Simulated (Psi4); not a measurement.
**MnH (SMILES [H][Mn]): UMP2/CBS (density fitting, density fitting for correlation, extrapolation mp2/cc-pv[tq]z)**

What is the vertical septet–quintet gap of MnH at UMP2/CBS (density fitting, density fitting for correlation, extrapolation mp2/cc-pv[tq]z)? Input form: a Python script.

Program for the calculation: Psi4 1.11.

3 further runs of the same task are left out: 1 that didn't finish, 2 set aside as unsound or not needed.

### Step 1. The molecule

The species is MnH (2 atoms), meant as a septet with charge 0. As SMILES, `[H][Mn]`. The shape comes from GFN2-xTB, which is rough for such elements, and wasn't checked as a minimum.

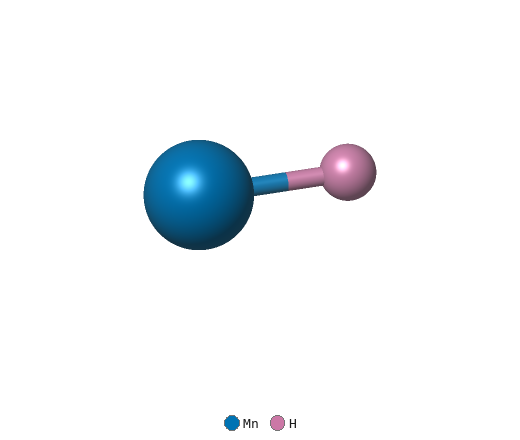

The structure, seen from a chosen angle (manganese blue, hydrogen pink).

### Step 2. A single-point energy at UMP2/CBS (density fitting, density fitting for correlation, extrapolation mp2/cc-pv[tq]z)

File job.py:

```python
import psi4

psi4.set_memory('1600 MB')
psi4.set_num_threads(1)
psi4.set_output_file('hmn.out', False)

mol = psi4.geometry("""
0 7
Mn
H 1 1.624123
""")

psi4.set_options({
    'reference': 'uhf',
    'scf_type': 'df',
})

energy_value = psi4.energy("mp2/cc-pv[tq]z")
print(f'total energy {energy_value:.8f} hartree = {energy_value * 27.211386:.5f} eV')
```

On the command line:

```bash
python job.py
```

hmn.out:

```text
Psi4 1.11 release

  //>>>>>>>>>>>>>>>>>>>>>>>>>>>>>>>>>>>//
  //          CBS Computations         //
  //<<<<<<<<<<<<<<<<<<<<<<<<<<<<<<<<<<<//

    -----------------------------------------------------------------------
                               Psi4 1.11 release

    h
    h
    h

    -----------------------------------------------------------------------

    Memory:     1.5 GiB
    Threads:    1
                ecpint, einsums, f̶o̶r̶t̶e̶, gauxc, gcp, g̶d̶m̶a̶, geometric, g̶p̶u̶_̶d̶f̶c̶c̶,
                i̶n̶t̶e̶g̶r̶a̶t̶o̶r̶x̶x̶, i̶p̶i̶, libefp, m̶d̶i̶, m̶p̶2̶d̶, m̶r̶c̶c̶, ooo,
                o̶p̶e̶n̶f̶e̶r̶m̶i̶o̶n̶p̶s̶i̶4̶, pcmsolver, p̶s̶i̶4̶f̶o̶c̶k̶c̶i̶, p̶s̶i̶x̶a̶s̶,
                p̶y̶e̶i̶n̶s̶u̶m̶s̶, r̶e̶s̶p̶, s̶i̶m̶i̶n̶t̶, s̶n̶s̶m̶p̶2̶,
                v̶2̶r̶d̶m̶_̶c̶a̶s̶s̶c̶f̶

   => Loading Basis Set <=

    Name: CC-PVQZ
    Role: ORBITAL
    Keyword: BASIS

         ---------------------------------------------------------
                                   SCF
                              UHF Reference
                        1 Threads,   1525 MiB Core
         ---------------------------------------------------------

  ==> Geometry <==

    Molecular point group: c2v
    Full point group: C_inf_v

    Geometry (in Bohr), charge = 0, multiplicity = 7:

       Center              X                  Y                   Z               Mass
    ------------   -----------------  -----------------  -----------------  -----------------
         MN           0.000000000000     0.000000000000    -0.055288511948    54.938043910000
         H            0.000000000000     0.000000000000     3.013859152109     1.007825032230

  Running in c2v symmetry.

  Rotational constants: A = ************  B =      6.45756  C =      6.45756 [cm^-1]
  Rotational constants: A = ************  B = 193592.73545  C = 193592.73545 [MHz]
  Nuclear repulsion =    8.145583965469365

  Charge       = 0
  Multiplicity = 7
  Electrons    = 26
  Nalpha       = 16
  Nbeta        = 10

  ==> Algorithm <==

  SCF Algorithm Type is DF.
  DIIS enabled.
  MOM disabled.
  Fractional occupation disabled.
  Guess Type is SAD.
  Energy threshold   = 1.00e-08
  Density threshold  = 1.00e-08
  Integral threshold = 1.00e-12

  ==> Primary Basis <==

  Basis Set: CC-PVQZ
    Blend: CC-PVQZ
    Number of shells: 36
    Number of basis functions: 134
    Number of Cartesian functions: 175
    Spherical Harmonics?: true
    Max angular momentum: 5

   => Loading Basis Set <=

    Name: (CC-PVQZ AUX)
    Role: JKFIT
    Keyword: DF_BASIS_SCF

  ==> Integral Setup <==

  DFHelper Memory: AOs need 0.048 GiB; user supplied 1.118 GiB.
  SCF_SUBTYPE=INCORE selected. In-core MEM_DF algorithm will be used.
  Using in-core AOs.

  ==> MemDFJK: Density-Fitted J/K Matrices <==

    J tasked:                   Yes
    K tasked:                   Yes
    wK tasked:                   No
    Memory [MiB]:              1144
    Algorithm:                 Core
    Schwarz Cutoff:           1E-12
    Mask sparsity (%):       0.0000
    Fitting Condition:        1E-10

   => Auxiliary Basis Set <=

  Basis Set: (CC-PVQZ AUX)
    Blend: CC-PVQZ-JKFIT + DEF2-UNIVERSAL-JKFIT
    Number of shells: 71
    Number of basis functions: 315
    Number of Cartesian functions: 443
    Spherical Harmonics?: true
    Max angular momentum: 6

  Minimum eigenvalue in the overlap matrix is 7.3877346314E-05.
  Reciprocal condition number of the overlap matrix is 1.4286577043E-05.
    Using symmetric orthogonalization.

  ==> Pre-Iterations <==

  SCF Guess: Superposition of Atomic Densities via on-the-fly atomic UHF (no occupation information).

   -------------------------
    Irrep   Nso     Nmo
   -------------------------
     A1        53      53
     A2        17      17
     B1        32      32
     B2        32      32
   -------------------------
    Total     134     134
   -------------------------

  ==> Iterations <==

                           Total Energy        Delta E     RMS |[F,P]|

   @DF-UHF iter SAD: -1148.46321917720456   -1.14846e+03   0.00000e+00
   @DF-UHF iter   1: -1149.95433746360482   -1.49112e+00   1.75565e-02 ADIIS/DIIS
   @DF-UHF iter   2: -1149.93611705380772    1.82204e-02   1.98541e-02 ADIIS/DIIS
   @DF-UHF iter   3: -1150.36805156730134   -4.31935e-01   1.88070e-03 ADIIS/DIIS
   @DF-UHF iter   4: -1150.40107543446879   -3.30239e-02   1.19605e-03 ADIIS/DIIS
   @DF-UHF iter   5: -1150.41947647896927   -1.84010e-02   4.30123e-04 ADIIS/DIIS
   @DF-UHF iter   6: -1150.42006262896894   -5.86150e-04   3.18160e-04 ADIIS/DIIS
   @DF-UHF iter   7: -1150.42059283777462   -5.30209e-04   4.20878e-05 DIIS
   @DF-UHF iter   8: -1150.42060533216545   -1.24944e-05   1.99355e-05 DIIS
   @DF-UHF iter   9: -1150.42060857745923   -3.24529e-06   1.11882e-05 DIIS
   @DF-UHF iter  10: -1150.42060990854225   -1.33108e-06   3.89004e-06 DIIS
   @DF-UHF iter  11: -1150.42061009640202   -1.87860e-07   1.34289e-06 DIIS
   @DF-UHF iter  12: -1150.42061012431805   -2.79160e-08   5.37841e-07 DIIS
   @DF-UHF iter  13: -1150.42061012921295   -4.89490e-09   1.54724e-07 DIIS
   @DF-UHF iter  14: -1150.42061012939621   -1.83263e-10   2.15468e-08 DIIS
   @DF-UHF iter  15: -1150.42061012940076   -4.54747e-12   4.46235e-09 DIIS
  Energy and wave function converged.

  ==> Post-Iterations <==

   @Spin Contamination Metric:   6.117767759E-03
   @S^2 Expected:                1.200000000E+01
   @S^2 Observed:                1.200611777E+01
   @S   Expected:                3.000000000E+00
   @S   Observed:                3.000000000E+00

    Orbital Energies [Eh]
    ---------------------

    Alpha Occupied:

[... 32 lines left out ...]
    Final Occupation by Irrep:
[... 6 lines left out ...]
  @DF-UHF Final Energy: -1150.42061012940076
[... 3 lines left out ...]
    Nuclear Repulsion Energy =              8.1455839654693651
    One-Electron Energy =               -1602.0417839372826165
    Two-Electron Energy =                 443.4755898424125462
    Total Energy =                      -1150.4206101294007567
[... 23 lines left out ...]
 Dipole X            :          0.0000000            0.0000000            0.0000000
 Dipole Y            :          0.0000000            0.0000000            0.0000000
 Dipole Z            :         -2.0061702            1.6316464           -0.3745239
[... 34 lines left out ...]
	 Reference Energy          =   -1150.4206101294007567 [Eh]
	 Singles Energy            =      -0.0000000000000000 [Eh]
	 Same-Spin Energy          =      -0.2164690524147549 [Eh]
	 Opposite-Spin Energy      =      -0.3866420758130635 [Eh]
	 Correlation Energy        =      -0.6031111282278185 [Eh]
	 Total Energy              =   -1151.0237212576284946 [Eh]
[... 5 lines left out ...]
	 SCS Same-Spin Energy      =      -0.0721563508049183 [Eh]
	 SCS Opposite-Spin Energy  =      -0.4639704909756762 [Eh]
	 SCS Correlation Energy    =      -0.5361268417805946 [Eh]
	 SCS Total Energy          =   -1150.9567369711812717 [Eh]
[... 134 lines left out ...]
                           Total Energy        Delta E     RMS |[F,P]|
[... 1 line left out ...]
   @DF-UHF iter SAD: -1148.48580616348727   -1.14849e+03   0.00000e+00
   @DF-UHF iter   1: -1149.96484512206030   -1.47904e+00   2.61851e-02 ADIIS/DIIS
   @DF-UHF iter   2: -1149.96025962784711    4.58549e-03   2.95710e-02 ADIIS/DIIS
   @DF-UHF iter   3: -1150.36737368898866   -4.07114e-01   2.92866e-03 ADIIS/DIIS
   @DF-UHF iter   4: -1150.40031835217474   -3.29447e-02   1.86237e-03 ADIIS/DIIS
   @DF-UHF iter   5: -1150.41832459317743   -1.80062e-02   6.33377e-04 ADIIS/DIIS
   @DF-UHF iter   6: -1150.41879871592369   -4.74123e-04   5.05573e-04 ADIIS/DIIS
   @DF-UHF iter   7: -1150.41931157561612   -5.12860e-04   7.67841e-05 DIIS
   @DF-UHF iter   8: -1150.41932599311758   -1.44175e-05   2.63315e-05 DIIS
   @DF-UHF iter   9: -1150.41932867598780   -2.68287e-06   1.64660e-05 DIIS
   @DF-UHF iter  10: -1150.41932988740518   -1.21142e-06   5.18124e-06 DIIS
   @DF-UHF iter  11: -1150.41933005021906   -1.62814e-07   1.94230e-06 DIIS
   @DF-UHF iter  12: -1150.41933007583248   -2.56134e-08   7.21621e-07 DIIS
   @DF-UHF iter  13: -1150.41933007938655   -3.55408e-09   1.63920e-07 DIIS
   @DF-UHF iter  14: -1150.41933007947591   -8.93579e-11   2.53522e-08 DIIS
   @DF-UHF iter  15: -1150.41933007947910   -3.18323e-12   5.85886e-09 DIIS
  Energy and wave function converged.
[... 3 lines left out ...]
   @Spin Contamination Metric:   6.127945599E-03
   @S^2 Expected:                1.200000000E+01
   @S^2 Observed:                1.200612795E+01
   @S   Expected:                3.000000000E+00
   @S   Observed:                3.000000000E+00
[... 1 line left out ...]
    Orbital Energies [Eh]
    ---------------------

    Alpha Occupied:

       1A1  -240.537815     2A1   -29.182711     1B1   -24.885166
       1B2   -24.885166     3A1   -24.884649     4A1    -4.026803
       2B2    -2.733800     2B1    -2.733800     5A1    -2.733657
       1A2    -0.650572     6A1    -0.650572     7A1    -0.650409
       3B1    -0.643874     3B2    -0.643874     8A1    -0.406669
       9A1    -0.253670

    Alpha Virtual:

       4B2     0.023160     4B1     0.023160    10A1     0.079588
      11A1     0.116281     5B2     0.185813     5B1     0.185813
      12A1     0.211508     6B2     0.239530     6B1     0.239530
[... 18 lines of this table left out ...]
      19B2     7.846843    19B1     7.846843    35A1     8.269454

    Beta Occupied:

       1A1  -240.533471     2A1   -29.048331     1B1   -24.753804
       1B2   -24.753804     3A1   -24.752531     4A1    -3.617635
       2B1    -2.243950     2B2    -2.243950     5A1    -2.235429
       6A1    -0.402676

    Beta Virtual:

       7A1     0.024174     3B2     0.055250     3B1     0.055250
       8A1     0.092712     9A1     0.135663     1A2     0.191618
      10A1     0.191618     4B2     0.196980     4B1     0.196980
[... 20 lines of this table left out ...]
      19B2     8.117942    19B1     8.117942    35A1     8.500444

    Final Occupation by Irrep:
             A1    A2    B1    B2
    DOCC [     6,    0,    2,    2 ]
    SOCC [     3,    1,    1,    1 ]
    NA   [     9,    1,    3,    3 ]
    NB   [     6,    0,    2,    2 ]

  @DF-UHF Final Energy: -1150.41933007947910

   => Energetics <=

    Nuclear Repulsion Energy =              8.1455839654693651
    One-Electron Energy =               -1602.0410423022367468
    Two-Electron Energy =                 443.4761282572885648
    Total Energy =                      -1150.4193300794788684

  UHF NO Occupations:
  HONO-2 :    8 A1 1.0000000
  HONO-1 :    3 B1 1.0000000
  HONO-0 :    9 A1 1.0000000
  LUNO+0 :   10 A1 0.0028555
  LUNO+1 :   11 A1 0.0001190
  LUNO+2 :    4 B1 0.0000398
  LUNO+3 :    4 B2 0.0000398

Computation Completed

Properties will be evaluated at   0.000000,   0.000000,   0.000000 [a0]

Properties computed using the SCF density matrix

 Multipole Moments:

 ------------------------------------------------------------------------------------
     Multipole            Electronic (a.u.)      Nuclear  (a.u.)        Total (a.u.)
 ------------------------------------------------------------------------------------

 L = 1.  Multiply by 2.5417464519 to convert [e a0] to [Debye]
 Dipole X            :          0.0000000            0.0000000            0.0000000
 Dipole Y            :          0.0000000            0.0000000            0.0000000
 Dipole Z            :         -2.0094221            1.6316464           -0.3777757
 Magnitude           :                                                    0.3777757

 ------------------------------------------------------------------------------------

	total time  =          7 seconds =       0.12 minutes

  //>>>>>>>>>>>>>>>>>>>>>>>>>>>>>>>>>>>//
  //               DFMP2               //
  //<<<<<<<<<<<<<<<<<<<<<<<<<<<<<<<<<<<//

   => Loading Basis Set <=

    Name: (CC-PVTZ AUX)
    Role: RIFIT
    Keyword: DF_BASIS_MP2

	 --------------------------------------------------------
	                          DF-MP2
	      2nd-Order Density-Fitted Moller-Plesset Theory
	              UMP2 Wavefunction,   1 Threads

	 --------------------------------------------------------

	 --------------------------------------------------------
	                 NBF =    82, NAUX =   339
	 --------------------------------------------------------
	   CLASS    FOCC     OCC    AOCC    AVIR     VIR    FVIR
	   ALPHA       0      16      16      66      66       0
	    BETA       0      10      10      72      72       0
	 --------------------------------------------------------

	-----------------------------------------------------------
	 ==================> DF-MP2 Energies <====================
	-----------------------------------------------------------
	 Reference Energy          =   -1150.4193300794790957 [Eh]
	 Singles Energy            =      -0.0000000000000000 [Eh]
	 Same-Spin Energy          =      -0.1851371927392895 [Eh]
	 Opposite-Spin Energy      =      -0.3122145298113966 [Eh]
	 Correlation Energy        =      -0.4973517225506862 [Eh]
	 Total Energy              =   -1150.9166818020298706 [Eh]
	-----------------------------------------------------------
	 ================> DF-SCS-MP2 Energies <==================
	-----------------------------------------------------------
	 SCS Same-Spin Scale       =       0.3333333333333333 [-]
	 SCS Opposite-Spin Scale   =       1.2000000000000000 [-]
	 SCS Same-Spin Energy      =      -0.0617123975797632 [Eh]
	 SCS Opposite-Spin Energy  =      -0.3746574357736759 [Eh]
	 SCS Correlation Energy    =      -0.4363698333534391 [Eh]
	 SCS Total Energy          =   -1150.8556999128325060 [Eh]
	-----------------------------------------------------------

	total time  =          1 seconds =       0.02 minutes

    Psi4 run time: 0:00:08.15

  //>>>>>>>>>>>>>>>>>>>>>>>>>>>>>>>>>>>//
  //            CBS Results            //
  //<<<<<<<<<<<<<<<<<<<<<<<<<<<<<<<<<<<//

   ==> Components <==

  ---------------------------------------------------------------------------------------------------------
                          Method / Basis                      Rqd      Energy [Eh]   Variable
  ---------------------------------------------------------------------------------------------------------
                              hf / cc-pvtz                     *    -1150.41933008   HF TOTAL ENERGY
                             mp2 / cc-pvtz                     *    -1150.91668180   MP2 TOTAL ENERGY
                              hf / cc-pvqz                     *    -1150.42061013   HF TOTAL ENERGY
                             mp2 / cc-pvqz                     *    -1151.02372126   MP2 TOTAL ENERGY
  ---------------------------------------------------------------------------------------------------------

   ==> Stages <==

  ---------------------------------------------------------------------------------------------------------
      Stage               Method / Basis                       Wt      Energy [Eh]   Scheme
  ---------------------------------------------------------------------------------------------------------
        scf                   hf / cc-pvqz                      1   -1150.42061013   xtpl_highest_1
       corl                  mp2 / cc-pv[tq]z                   1   -1151.10183113   corl_xtpl_helgaker_2
       corl                   hf / cc-pv[tq]z                  -1   -1150.42154422   corl_xtpl_helgaker_2
  ---------------------------------------------------------------------------------------------------------

   ==> CBS <==

  ---------------------------------------------------------------------------------------------------------
      Stage               Method / Basis                               Energy [Eh]   Scheme
  ---------------------------------------------------------------------------------------------------------
        scf                   hf / cc-pvqz                          -1150.42061013   xtpl_highest_1
       corl                  mp2 / cc-pv[tq]z                          -0.68028691   corl_xtpl_helgaker_2
      total                  CBS                                    -1151.10089704
  ---------------------------------------------------------------------------------------------------------
```

Standard output:

```text
total energy -1151.10089704 hartree = -31323.05083 eV
```

Run time: 37 s. Hardware: 1 thread of INTEL XEON PLATINUM 8581C at 2.30GHz (Emerald Rapids), shared host; peak memory 1.1 GiB.

(Part 1 of 2 ends here.)
